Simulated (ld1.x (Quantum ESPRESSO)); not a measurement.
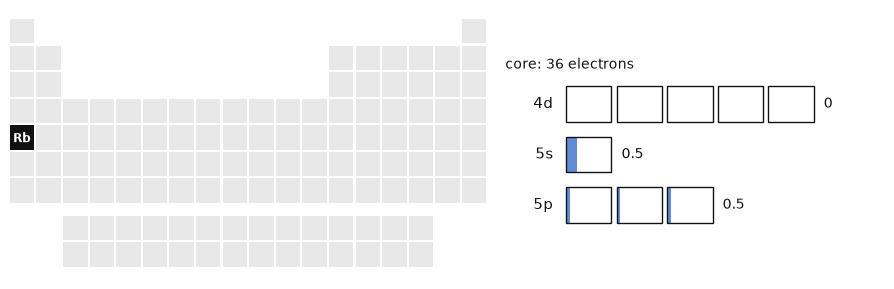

Figure 1. Left, the place of rubidium in the periodic table; right, the valence shells of the reference configuration: a box for each of the 2l + 1 orbitals, shaded by the share of the shell that is filled, with the electron count at the right. The shells are those of the unaltered input.

**Pseudopotential generation, with input and output: Rb**

- system: rubidium (Rb, Z = 37), core [Kr], reference valence 4d0 5s0.5 5p0.5, valence charge 1. (This line and the method describe the unaltered input from which the odd one was made.)
- method: TM potential, PBE, fully relativistic, made with ld1.x (Quantum ESPRESSO) 7.5

**Input**
```
 &input
   title='Rb', zed=37., rel=2, dft='PBE', iswitch=3,
   config='[Kr] 4d0 4f-2 5s0.5 5p0.5', rel_dist='average',
   nld=7, rlderiv=4.55, eminld=-2.0, emaxld=5.0, deld=0.02
 /
 &inputp
   pseudotype=2, zval=7.5, tm=.true., lloc=-1, rcloc=2.85,
   nlcc=.true., new_core_ps=.true.,
   file_pseudopw='Rb.UPF', file_wfcaegen='ae.wfc', file_wfcncgen='nc.wfc', file_beta='beta', file_chi='chi'
 /
4
5S  1  0   0.50   0.00  3.85  3.85  0.0
5P  2  1   0.50   0.00  3.20  3.20  0.0
4D  3  2   0.00   0.00  4.20  4.20  0.0
4F  4  3  -2.00   0.05  3.80  3.80  0.0
 &test
   configts(1)='4d0 5s0.5 5p0.5'
 /
```

Command:
```bash
ld1.x < Rb.in > Rb.out
```

**The program's output**
```
     Program LD1 v.7.5

 %%%%%%%%%%%%%%%%%%%%%%%%%%%%%%%%%%%%%%%%%%%%%%%%%%%%%%%%%%%%%%%%%%%%%%%%%%%%%%
     Error in routine ld1_readin (1):
     supplied (  7.50) and calculated (  1.00) valence charge do not match
 %%%%%%%%%%%%%%%%%%%%%%%%%%%%%%%%%%%%%%%%%%%%%%%%%%%%%%%%%%%%%%%%%%%%%%%%%%%%%%

     stopping ...
```

**Outcome**

- outcome: refused by the program
- hardware: 1 CPU thread, shared host

**Diagnosis**

One thing in this input was made wrong on purpose: valence charge typed as zval=7.5. The generator stopped with the message “ld1_readin: supplied (  7.50) and calculated (  1.00) valence charge do not match”.

Cost: the run behind this lasted 1 s of wall time on one thread (processor not recorded).
